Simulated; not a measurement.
```
CELL_PARAMETERS angstrom
3.74400 0.00000 0.00000
-1.87200 3.24240 0.00000
0.00000 0.00000 28.00000
ATOMIC_POSITIONS crystal
Si 0.33333 0.66667 0.51020
Ge 0.66667 0.33333 0.48980
```

A point of a scan over the structure, not its minimum; not relaxed (largest force 0.5 eV/Å); PAW files of the earlier set (soft_1).

All numbers below come from DFT PBE, scalar-relativistic, plane waves, PAW.

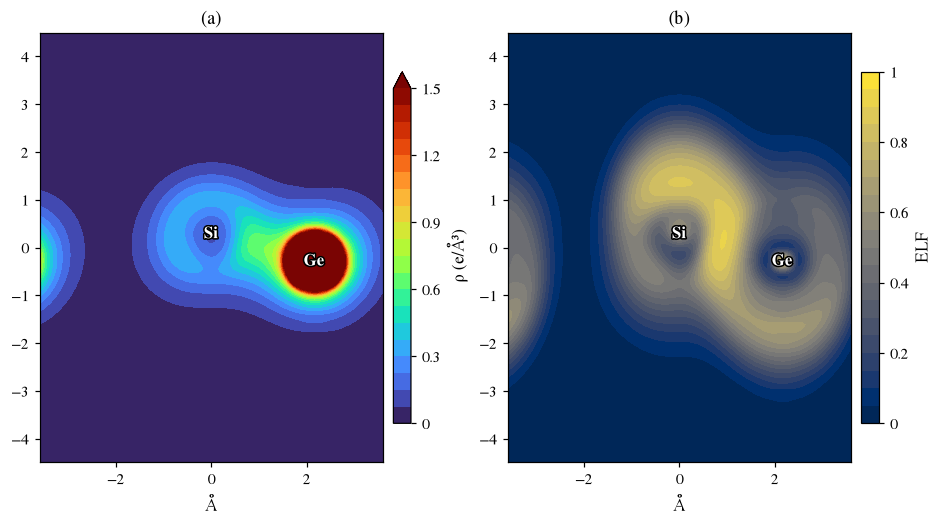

SiGe (slab). (a) valence electron density; (b) ELF on the (110) plane of the calculation cell, a cut from vacuum to vacuum.

The density is the valence pseudo-density of a PAW calculation; it isn't the true density close to the nuclei.

**Interpret the plot.**

The section cuts through Si and Ge sites.
Si–Ge (2.24 Å): ρ at the midpoint is about 0.67 e/Å³; the ELF peaks at about 0.90 between the atoms; a shared electron pair.
The density dies away to nearly zero in the vacuum.
The features right at Ge lie inside the PAW spheres, where the map follows smoothed inner orbitals and isn't to be read closely.

Time and hardware: the PBE single point behind this (2 atoms in its input) needed 23 s (wall time) on one thread of Intel Xeon Platinum 8259CL (Skylake/Cascade Lake), with a peak memory of 0.54 GiB. The host was shared, and the program was a development build.
